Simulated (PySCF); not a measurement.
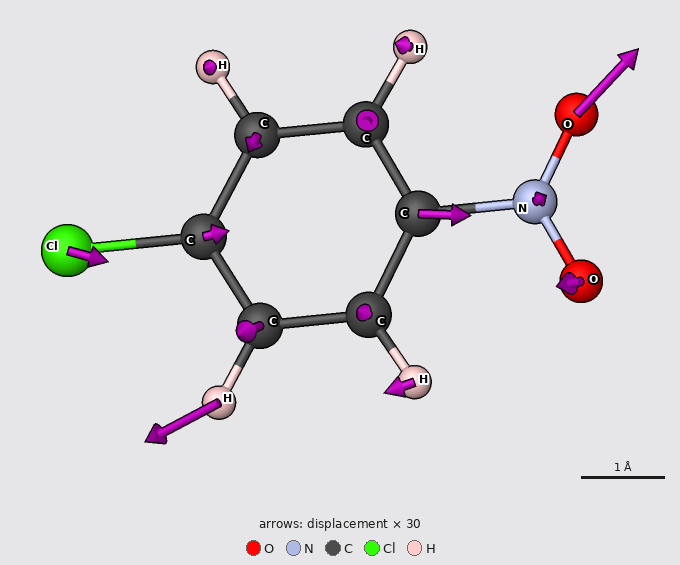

This is a relaxation of C6H4ClNO2. The starting structure is drawn; purple arrows show the displacements, 30 times their true length. The two geometries are superimposed by the best rigid fit.

Style: ball-and-stick. Shown at a tilt.

The start comes from GFN2-xTB. Its atoms were then displaced at random by about 0.01 Å.

These are results of PySCF, PBE0-D3(BJ)/def2-TZVP geometry optimisation, gas phase, not measurements. 

What happened in the run?

Over 13 geometry steps the energy falls by 6.97 kJ/mol. An H atom moves most after the best rigid fit: 0.038 Å. Largest moves by element: H 0.038 Å, O 0.037 Å, C 0.022 Å, Cl 0.018 Å, N 0.006 Å. Some distances before and after: N–O 1.183 → 1.212 Å, C–C 1.365 → 1.384 Å, C–N 1.481 → 1.464 Å, C–H 1.066 → 1.082 Å. The run took 19 min on 2 threads of AMD EPYC (shared host).
